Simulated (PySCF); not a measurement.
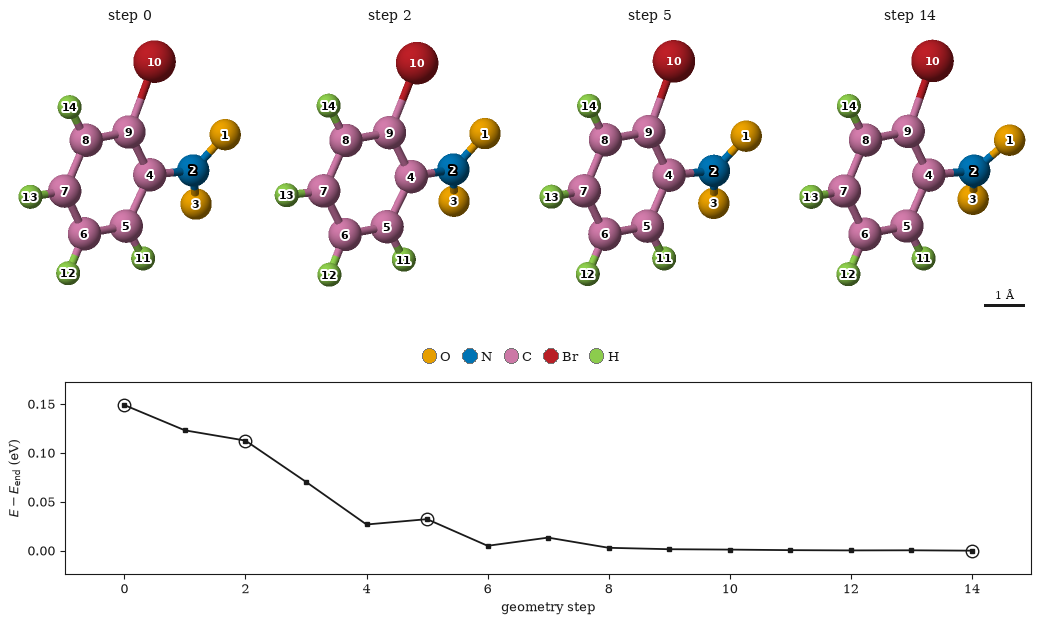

Frames of a relaxation of C6H4BrNO2, marked on the history of the run. The picture is a ball-and-stick view, seen from a free direction.

The start comes from GFN2-xTB. Its atoms were then displaced at random by about 0.01 Å.

All numbers below come from PBE0-D3(BJ)/def2-SVP geometry optimisation, gas phase in PySCF. 

### Describe the path.

The atom that moves furthest after the best rigid fit is O1 (0.22 Å). By element the largest moves are O 0.22 Å, Br 0.07 Å, H 0.04 Å, C 0.04 Å, N 0.03 Å. Near-neighbour distances that change, for instance: O1–Br10 2.856 → 2.988 Å, N2–C4 1.408 → 1.469 Å, C4–C5 1.422 → 1.394 Å, C7–H13 1.118 → 1.092 Å. Bond angles that change, for instance: C5–C4–C9 117.9° → 120.9°, C4–C9–Br10 121.6° → 123.9°. The energy falls by 0.149 eV in 14 geometry steps. The run took 4.8 min on 1 thread of Arm Neoverse V1, with other jobs on the host. From step 0 to 2: H13 moves most (0.16 Å), energy −0.036 eV. From step 2 to 5: H13 moves most (0.18 Å), energy −0.080 eV. From step 5 to 14: O1 moves most (0.15 Å), energy −0.032 eV.

```tsv
step	E − E(0), eV
0	0.0000
1	-0.0259
2	-0.0363
3	-0.0785
4	-0.1221
5	-0.1167
6	-0.1439
7	-0.1356
8	-0.1460
9	-0.1474
10	-0.1478
11	-0.1484
12	-0.1486
13	-0.1485
14	-0.1489
```
